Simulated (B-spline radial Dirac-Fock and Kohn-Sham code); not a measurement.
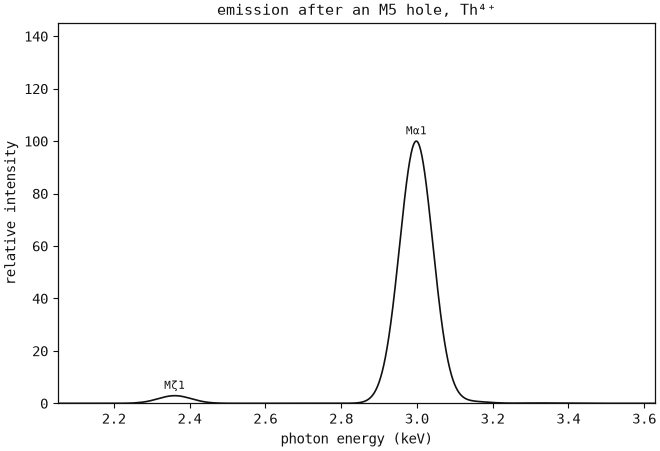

Fig. 1. X-ray emission lines that fill an M5 (3d5/2) hole, broadened by a Gaussian of 100 eV full width, as by a silicon detector. It refers to thorium in charge state +4 (Th⁴⁺). Level of theory: independent-particle rates on relativistic LDA orbitals of the hole state (multipoles to L = 3), energies from Dirac–Fock ΔSCF; calculated with a B-spline radial code.

Describe what the figure shows.

The strongest line is M5-N7 (Mα1) at 2.9990 keV with 91.7 % of the photons, then M5-N6 (Mα2) at 2.9898 keV (4.7 %), M5-N3 (Mζ1) at 2.3608 keV (2.8 %), M5-O3 at 3.1455 keV (0.64 %), M5-P3 at 3.3209 keV (0.12 %). The hole has a width of 3.47 eV and a fluorescence yield of 0.0411.
